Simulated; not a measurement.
# Reading g(r): amorphous In₂O₃

Amorphous In₂O₃ at 6.40 g/cm³. 75 atoms were held at 2600 K for 0.7 ps with the machine-learned potential MACE-MP-0b2 and cooled to 300 K within 2.7 ps, which gives the atoms little time to settle. After that the atoms were relaxed with PBE in the fixed cell. The density is an input, not a result. g(r) compares the number of pairs at each distance with that of a uniform spread of atoms, here smoothed by 0.09 Å.

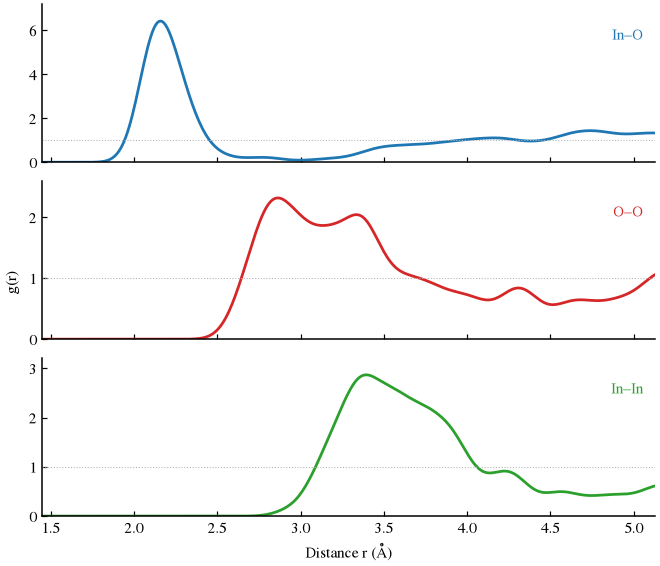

**Whose first peak comes first?** In–O, at 2.16 Å.

**How many O neighbours has an In atom, and does the number depend on a cutoff?** g(r) of In–O peaks at 2.2 Å. Counted to 2.7 Å, an In atom has 5.3 O neighbours on average, and 0.1 Å more makes that 5.4.

Values given without a source come from calculations.

Measured cost: 81 s on 4 threads of AMD EPYC 9R45 (Zen 5), shared host (relaxation of atoms, PBE, In2O3, 75 atoms, k-mesh 1×1×1, cutoff 420 eV).
